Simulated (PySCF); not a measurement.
**Atomic calculation, with input and output: Tl⁺**

System: Tl⁺, configuration 1s2 2s2 2p6 3s2 3p6 3d10 4s2 4p6 4d10 4f14 5s2 5p6 5d10 6s2, multiplicity 1.
Method: unrestricted MN15, aug-cc-pVTZ-DK3, spin-free X2C-1e, Gaussian nucleus (PySCF).

### The input
```python
from pyscf import gto, scf, dft, mp, cc
import basis_set_exchange as bse
mol = gto.M(atom="Tl 0 0 0", charge=1, spin=0, symmetry="D2h",
            basis=gto.basis.parse(bse.get_basis("aug-cc-pVTZ-DK3", elements=["Tl"], fmt="nwchem", header=False)),
            nucmod="G")
mf = dft.UKS(mol, xc="MN15").sfx2c1e()
mf.irrep_nelec = {'Ag': (12, 12), 'B1g': (3, 3), 'B2g': (3, 3), 'B3g': (3, 3), 'Au': (1, 1), 'B1u': (6, 6), 'B2u': (6, 6), 'B3u': (6, 6)}
mf.kernel()
```

The script is an equivalent of what the driver set up; the driver started from orbitals of its own, so the log can be shorter than this script's would be, and it computed the properties (radii, ⟨L²⟩, response) afterwards. It held the occupations shell by shell, which the script's counts by irreducible representation don't always enforce.

Launched within a batch (the task file carries these settings):
```bash
OMP_NUM_THREADS=1 python <driver script> TASK.json OUT
```

### The program's output (extracts)
```
damping factor = 0
level_shift factor = 0
DIIS = <class 'pyscf.scf.diis.CDIIS'>
diis_start_cycle = 1
diis_space = 10
diis_damp = 0
SCF conv_tol = 1e-09
SCF conv_tol_grad = None
number electrons alpha = 40  beta = 40
XC functionals = MN15
    H. S. Yu, X. He, S. L. Li, and D. G. Truhlar.,  Chem. Sci. 7, 5032-5051 (2016)
    H. S. Yu, X. He, S. L. Li, and D. G. Truhlar.,  Chem. Sci. 7, 5032-5051 (2016)
cycle= 1 E= -20261.3563850853  delta_E= -0.0213  |g|= 0.0635  |ddm|= 0.401
cycle= 2 E= -20261.356910196  delta_E= -0.000525  |g|= 0.0456  |ddm|= 0.17
cycle= 3 E= -20261.3575211992  delta_E= -0.000611  |g|= 0.00236  |ddm|= 0.0876
cycle= 4 E= -20261.357524201  delta_E= -3e-06  |g|= 0.000233  |ddm|= 0.0102
cycle= 5 E= -20261.3575242373  delta_E= -3.63e-08  |g|= 1.11e-05  |ddm|= 0.00245
cycle= 6 E= -20261.3575242374  delta_E= -7.64e-11  |g|= 2.26e-07  |ddm|= 0.000185
converged SCF energy = -20261.3575242374  <S^2> = -1.4210855e-14  2S+1 = 1
```

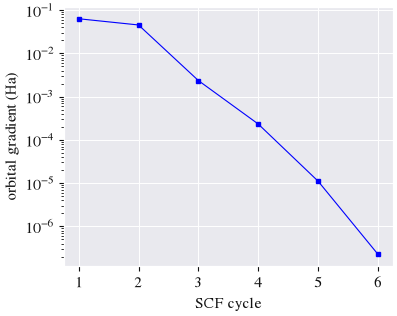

Convergence: orbital gradient against the SCF cycle. The residual falls at every step. It goes from 0.064 to 2.3×10⁻⁷ in 6 steps.

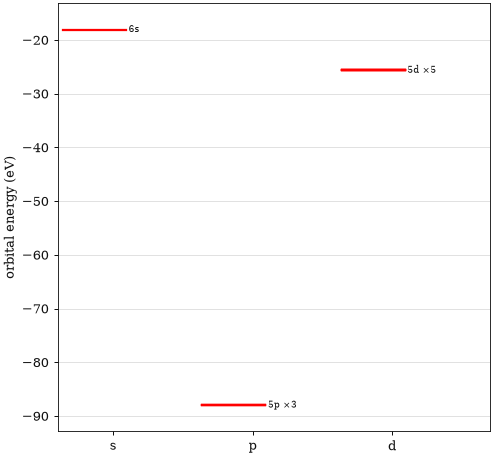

Orbital energies of the mean field, from the top down to −88.0 eV, by angular momentum; ×n counts the orbitals under one label. The highest filled orbital is 6s at −18.1 eV, the lowest empty one p at −6.92 eV.

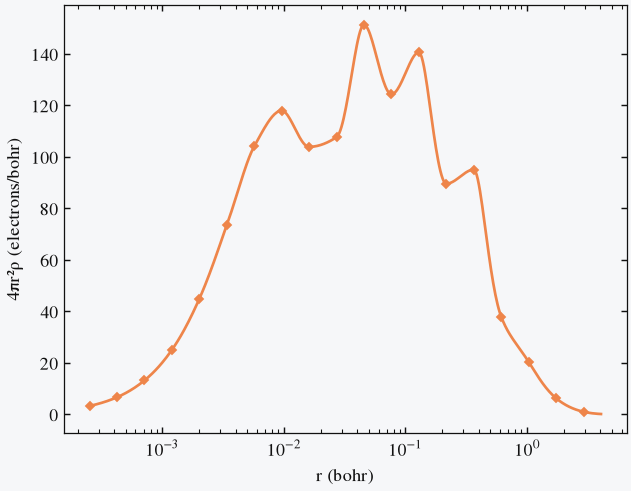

Spherically averaged radial density 4πr²ρ of the mean field; markers are the stored points, which are sparse, and the line is a monotone interpolation between them. The largest stored value is 151 electrons/bohr at r = 0.046 bohr. Root-mean-square radii of the shells: 4d 0.475, 4f 0.510, 5s 0.933, 5p 1.07, 5d 1.50, 6s 2.55 bohr.

### Summary

- outcome: converged
- total energy: −20261.3575 hartree
- SCF iterations: 6
- hardware: 1 thread of Arm Neoverse N1, 23 GiB of memory available, shared host
- wall time: 13 s

### Remarks

Radii and densities are those of the two-component orbitals, without the picture-change correction, so the innermost s shells come out slightly too small (about 1 % for 1s near Z = 40, more for heavier atoms).
